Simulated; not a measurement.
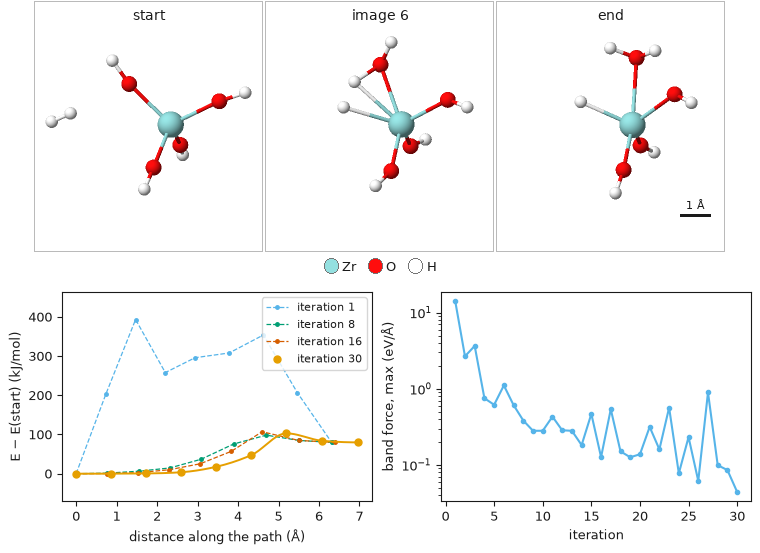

NEB run on ZrH6O4, made up at the start of ZrH₄O₄ and H₂. Images are numbered from 0 (start) to 8 (end). The plot follows the band through its iterations. A ball-and-stick model, seen at a tilt.

Method: RKS PBE-D4/def2-SVP. Run with 7 movable images; climbing image; force threshold 0.05 eV/Å; iteration limit 60; starting path through a guess of the saddle point.

Q: Did the band converge, and can the barrier be trusted?

A: The result is final at these settings. The band converged in 30 iterations. The largest component of the band force went from 14 to 0.044 eV/Å. The climbing image converged on the top of the path. Its vibrational analysis gives one imaginary mode (780i cm⁻¹), as a transition state must have. The first iteration put the highest image at 393.3 kJ/mol. The highest point, image 6, lies 102.9 kJ/mol above the start and 23.0 kJ/mol above the end; the end is at +79.9 kJ/mol relative to the start.

Limits of the set-up: the start holds two separate molecules, 2.4 Å apart at their closest, whose relative position is a soft coordinate.

Cost: 2.7 min on 4 threads of INTEL(R) XEON(R) PLATINUM 8581C CPU @ 2.30GHz (Emerald Rapids) (shared host), peak memory 0.2 GiB.
